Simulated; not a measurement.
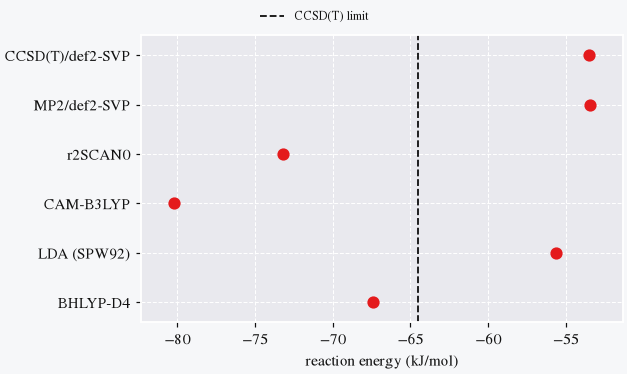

Electronic reaction energy of Si₂NH₇O₆ (O[Si](O)(O)N[Si](O)(O)O) + HF (F) → SiH₃O₃F (O[Si](O)(O)F) + SiNH₅O₃ (N[Si](O)(O)O) (SMILES in brackets) at several levels (functionals in def2-TZVPP unless a basis is named), isolated molecules at PBE0-D4 triple-zeta geometries, minima by their frequencies, no zero-point or thermal terms. The line is frozen-core CCSD(T) at the basis limit (MP2 extrapolated from triple and quadruple zeta, plus CCSD(T) less MP2 in a smaller set). No dispersion term is added to r2SCAN0 and CAM-B3LYP. The distance of CCSD(T)/def2-SVP and MP2/def2-SVP to the limit includes basis error.

**What do zero-point energy and temperature add?**

Zero-point change 2.4 kJ/mol; at 298.15 K and 1 bar the CCSD(T) limit plus thermal terms gives an enthalpy of reaction of −64.1 and a free energy of −73.6 kJ/mol (harmonic PBE0-D4 modes, ideal gas).

**Which level comes closest to the line (CCSD(T) limit), and which misses most?**

Closest BHLYP-D4 (−67.4 kJ/mol), against −64.5 kJ/mol; farthest CAM-B3LYP (−80.2 kJ/mol).

Caveats: one conformer of each flexible molecule.
